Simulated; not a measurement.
# Calculations on CH6BClO

**1. Relaxation**

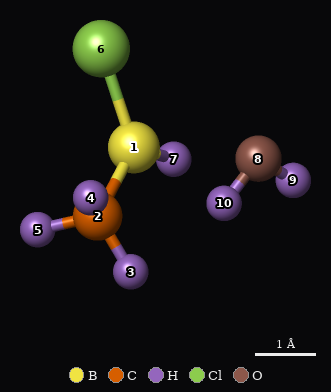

CH$_{6}$BClO, before the relaxation. The picture is a ball-and-stick view, seen at a tilt.

The run was meant to prepare an end point of a later path (reaction) calculation, from a guessed geometry; whether the relaxed structure still is that end point isn't judged here.

Theory: RKS B3LYP-D4/6-31G* in the program.

Input file:
```yaml
crystal:
  periodic: [false, false, false]
  atoms:
    - { symbol: B, position_ang: [0.111589, 0.208347, 0.211024] }
    - { symbol: C, position_ang: [0.061556, 0.227257, 1.797398] }
    - { symbol: H, position_ang: [-0.889705, -0.126392, 2.214582] }
    - { symbol: H, position_ang: [0.895528, -0.32832, 2.24321] }
    - { symbol: H, position_ang: [0.172217, 1.267126, 2.141805] }
    - { symbol: Cl, position_ang: [1.662897, 0.404832, -0.62017] }
    - { symbol: H, position_ang: [-0.859976, 0.267062, -0.481441] }
    - { symbol: O, position_ang: [-0.179943, -2.36906, 0.418195] }
    - { symbol: H, position_ang: [-1.076364, -2.40635, 0.049368] }
    - { symbol: H, position_ang: [-0.308398, -2.010901, 1.327728] }
basis:
  gaussian: { orbitals: "6-31G*" }
hamiltonian:
  xc: b3lyp
  dispersion: d4
relax:
  f_tol: 0.03
  max_steps: 50
```

Command:
```bash
dft run input.yaml --threads 1 --pin off --max-ram 2048MiB --backend cpu --events-out ev --progress --plain --runs-dir out
```

Where does the relaxation end?

Answer. The energy falls by 5.95 kcal/mol in 8 accepted moves (10 points after the start). Largest force component: 0.7 eV/Å at the start, 0.017 eV/Å at the end. The line search rejected the trial steps at points 1, 8 of the run, counted from 0. O8 moves most after the best rigid fit: 0.47 Å. By element the largest moves are O 0.47 Å, B 0.37 Å, H 0.33 Å, Cl 0.29 Å, C 0.05 Å. Some distances before and after: B1–O8 2.602 → 1.782 Å, B1–Cl6 1.771 → 1.835 Å, O8–H10 0.986 → 0.973 Å, B1–H7 1.195 → 1.202 Å. Bond angles that change, for instance: C2–B1–H7 123.6° → 119.0°, C2–B1–Cl6 119.7° → 115.8°, Cl6–B1–H7 115.8° → 112.8°.

Step by step:

```
step  E − E(0), kcal/mol  largest force component, eV/Å      note
   0                0.00                         0.7023          
   1                0.62                         2.5287  rejected
   2               -1.06                         0.7003          
   3               -1.98                         0.8938          
   4               -3.39                         1.5260          
   5               -4.91                         1.0748          
   6               -5.53                         0.2682          
   7               -5.85                         0.1863          
   8               -5.79                         0.3214  rejected
   9               -5.95                         0.0611          
  10               -5.95                         0.0173
```

The structure at the end:

```xyz
10

B     0.0311   -0.1435    0.3004
C     0.0425    0.2310    1.8450
H    -0.8888   -0.0451    2.3615
H     0.8884   -0.2116    2.3893
H     0.1441    1.3179    1.9517
Cl    1.6090    0.1204   -0.5985
H    -0.9337    0.1354   -0.3595
O    -0.1347   -1.9175    0.3007
H    -0.9896   -2.1282   -0.1120
H    -0.1790   -2.2252    1.2230
```

After the run, drawn alike:

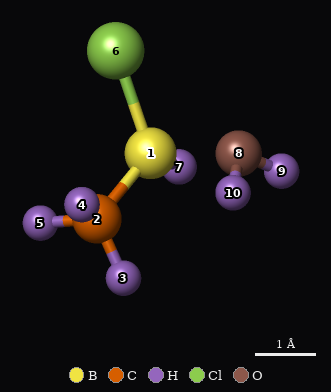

**2. Relaxation**

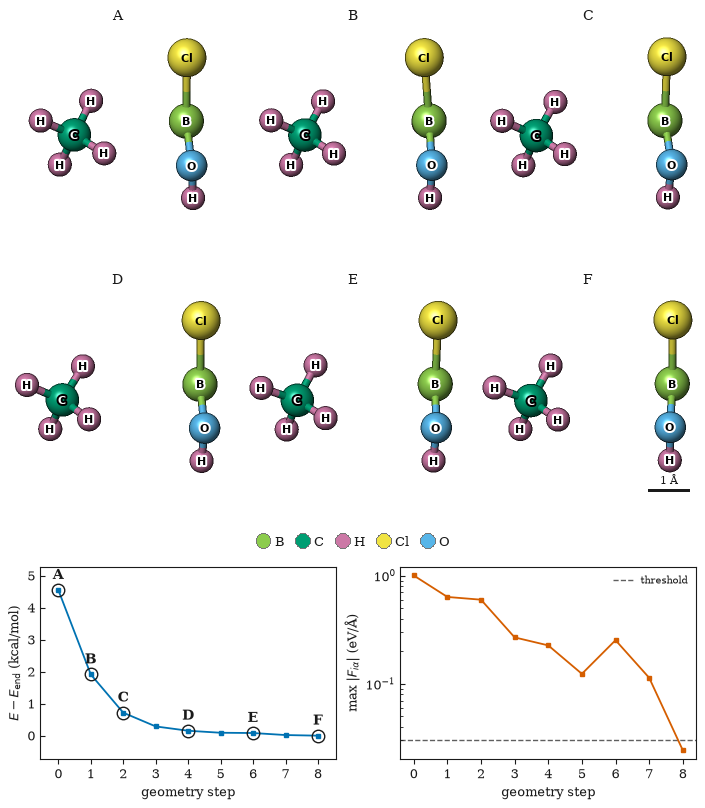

Frames of a relaxation of CH6BClO, marked on the history of the run. A ball-and-stick model, seen at a tilt.

The run was meant to prepare an end point of a later path (reaction) calculation, from a guessed geometry; whether the relaxed structure still is that end point isn't judged here.

Computed with RKS B3LYP-D4/6-31G* in the program.

Input
```yaml
crystal:
  periodic: [false, false, false]
  atoms:
    - { symbol: B, position_ang: [0.023103, -0.4672, -0.476908] }
    - { symbol: C, position_ang: [-0.012502, -0.185255, 2.326075] }
    - { symbol: H, position_ang: [-0.996139, -0.216072, 2.805228] }
    - { symbol: H, position_ang: [0.765206, -0.177699, 3.095309] }
    - { symbol: H, position_ang: [0.073524, 0.731382, 1.740586] }
    - { symbol: Cl, position_ang: [1.635177, 0.195817, -0.771474] }
    - { symbol: H, position_ang: [-0.916235, 0.263525, -0.469701] }
    - { symbol: O, position_ang: [-0.088994, -1.835818, -0.375927] }
    - { symbol: H, position_ang: [-1.016332, -2.097512, -0.269318] }
    - { symbol: H, position_ang: [0.122591, -1.077569, 1.697831] }
basis:
  gaussian: { orbitals: "6-31G*" }
hamiltonian:
  xc: b3lyp
  dispersion: d4
relax:
  f_tol: 0.03
  max_steps: 50
output:
  orbitals: {}
```

Launched with:
```bash
dft run input.yaml --threads 1 --pin off --max-ram 2048MiB --backend cpu --events-out ev --progress --plain --runs-dir out
```

Q: Describe the path.

A: The energy falls by 4.55 kcal/mol in 8 geometry steps. Largest force component: 1 eV/Å at the start, 0.024 eV/Å at the end. The atom that moves furthest after the best rigid fit is H7 (0.47 Å). Largest moves by element: H 0.47 Å, Cl 0.40 Å, B 0.40 Å, C 0.34 Å, O 0.22 Å. Among the contacts that change: B1–O8 1.377 → 1.349 Å, C2–H10 1.100 → 1.093 Å. Cost: 29 s on 1 thread of Intel(R) Xeon(R) CPU @ 2.60GHz (Ice Lake), with other jobs on the host, peak memory 0.17 GiB. From step 0 to 1: B1 moves most (0.19 Å), energy −2.64 kcal/mol. From step 1 to 2: Cl6 moves most (0.19 Å), energy −1.19 kcal/mol. From step 2 to 4: H10 moves most (0.15 Å), energy −0.56 kcal/mol. From step 4 to 6: H7 moves most (0.11 Å), energy −0.07 kcal/mol. From step 6 to 8: H7 moves most (0.13 Å), energy −0.08 kcal/mol.

Limits of the set-up: the start holds two separate molecules, 2.2 Å apart at their closest, whose relative position is a soft coordinate.

**3. Path**

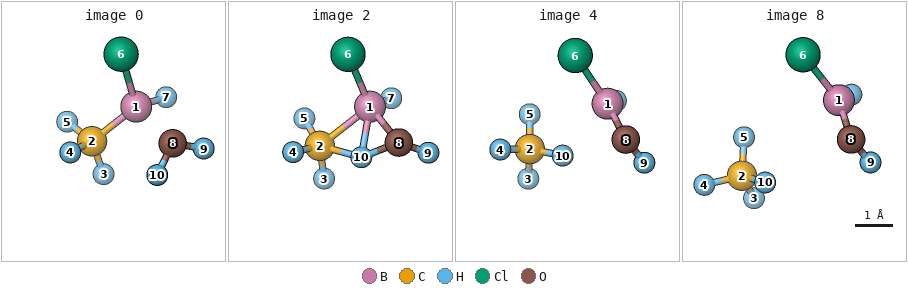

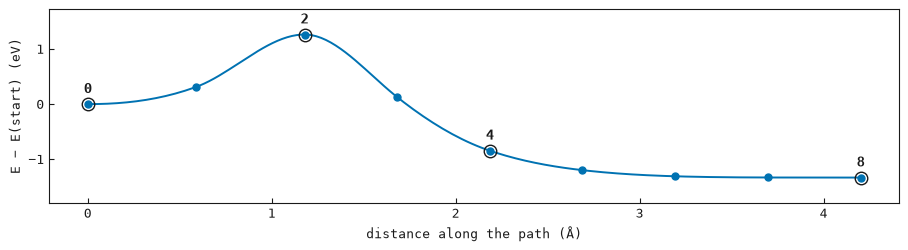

A search for the minimum-energy path of CH6BClO by the nudged elastic band. Images are numbered from 0 (start) to 8 (end). The picture is a ball-and-stick view, seen at a tilt.

The calculation used RKS B3LYP-D4/6-31G*. Settings: 7 movable images; climbing image; force threshold 0.05 eV/Å; iteration limit 60; starting path through a guess of the saddle point.

Question: Read off the barrier and say what moves.

Answer: Breaking: B1–C2 (1.59 → 1.79 at the top → 3.55 Å), O8–H10 (0.97 → 1.25 at the top → 2.81 Å). Forming: B1–O8 (1.78 → 1.57 at the top → 1.35 Å), C2–H10 (2.54 → 1.39 at the top → 1.09 Å). The energy climbs by 1.26 eV to image 2 and then falls by 2.60 eV, so the end point sits at −1.33 eV. The band converged in 16 iterations. The largest component of the band force went from 11 to 0.026 eV/Å. The climbing image converged on the top of the path. Its vibrational analysis gives one imaginary mode (1450i cm⁻¹), as a transition state must have.

Cost: 5.9 min on 1 thread of Intel(R) Xeon(R) CPU @ 2.60GHz (Ice Lake) (shared host), peak memory 0.17 GiB.
